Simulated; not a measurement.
```sh
dft run in.yaml --threads 2 --pin off --events-out ev --progress --plain --max-ram 4352MiB
```

```yaml
crystal:
  periodic: [false, false, false]
  atoms:
    - {symbol: C, position_ang: [0.127138, -0.167348, -0.467738]}
    - {symbol: B, position_ang: [0.595537, -0.928530, 0.556488]}
    - {symbol: Al, position_ang: [-1.156165, 0.805146, 0.613924]}
    - {symbol: H, position_ang: [0.204609, 0.055579, -1.517489]}
    - {symbol: H, position_ang: [0.905385, -1.515625, 1.525781]}
    - {symbol: H, position_ang: [-1.287516, 0.490976, 2.176808]}
basis:
  gaussian: {orbitals: def2-TZVPP}
magnetization: {spin_polarized: true, initial_magnetization: 1}
hamiltonian: {xc: pbe0, dispersion: d4}
output: {orbitals: {seedname: orbitals}}
```

Describe the molecule in this file.

Formula CH₃AlB. The point group is Cs. It is an open-shell species. All atoms lie on one plane. Coordination, clear cases only: 1 C trigonal planar.

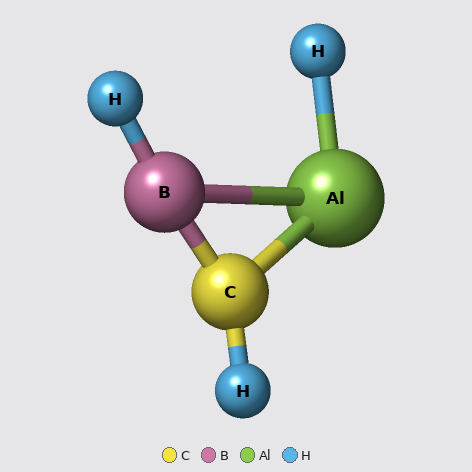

The PBE0-D4/def2-TZVPP run behind this (6 atoms in its input) took 2.5 s on 2 threads of Arm Neoverse V2. The host was shared, and the program was a development build.
